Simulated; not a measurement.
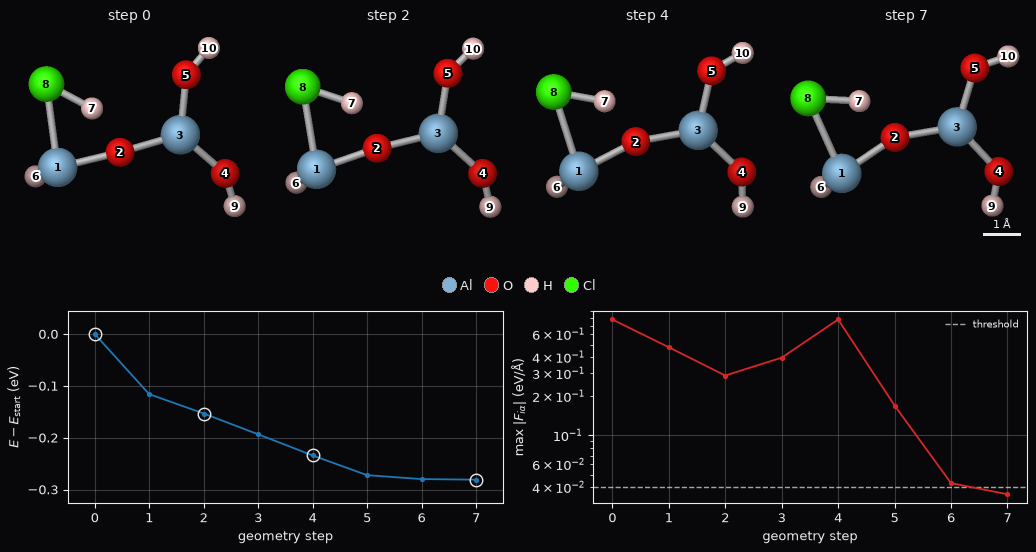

Frames of a constrained relaxation of Al₂H₄O₃Cl (multiplicity 2), marked on the history of the run. A ball-and-stick model, seen at a tilt.

The reaction that was planned forms Al1–Cl8, O2–H7 and breaks Al1–O2, H7–Cl8 (atoms numbered from 1 in input order).

Theory: UKS PBE0-D4/def2-SVP. Set-up: held fixed: the distance between atoms 1 (Al) and 8 (Cl), the distance between atoms 2 (O) and 7 (H), the distance between atoms 1 (Al) and 2 (O), the distance between atoms 7 (H) and 8 (Cl), counting from 1; force threshold 0.04 eV/Å; at most 150 steps.

Q: What happens along the run?

A: The energy falls by 0.281 eV in 7 geometry steps. Largest force component left free by the constraints: 0.78 eV/Å at the start, 0.035 eV/Å at the end. The largest move after the best rigid fit is that of H10, 0.65 Å. Largest moves by element: H 0.65 Å, Cl 0.60 Å, O 0.42 Å, Al 0.27 Å. Near-neighbour distances that change, for instance: Al3–O4 1.653 → 1.689 Å, Al3–O5 1.659 → 1.688 Å, Al1–H6 1.578 → 1.607 Å, O4–H9 0.946 → 0.958 Å. Bond angles that change, for instance: Al3–O4–H9 148.0° → 127.6°, Al3–O5–H10 145.0° → 124.9°, Al1–O2–Al3 172.3° → 155.4°. From step 0 to 2: H6 moves most (0.19 Å), energy −0.153 eV. From step 2 to 4: H10 moves most (0.31 Å), energy −0.081 eV. From step 4 to 7: H9 moves most (0.26 Å), energy −0.047 eV.

```csv
step,"E − E(0), eV","largest force component, eV/Å"
0,0.0000,0.7796
1,-0.1160,0.4769
2,-0.1533,0.2888
3,-0.1934,0.3964
4,-0.2342,0.7795
5,-0.2723,0.1699
6,-0.2798,0.0430
7,-0.2809,0.0353
```

Timing: the PBE0-D4/def2-SVP run behind this (10 atoms in its input) took 24 s of wall time on 4 threads of AMD EPYC 7R13. Launch command: `dft run in.yaml --threads 4 --pin off --events-out ev --progress --plain --max-ram 46080MiB --backend cpu`. The host was shared, so the time is rough. The program was a development build.
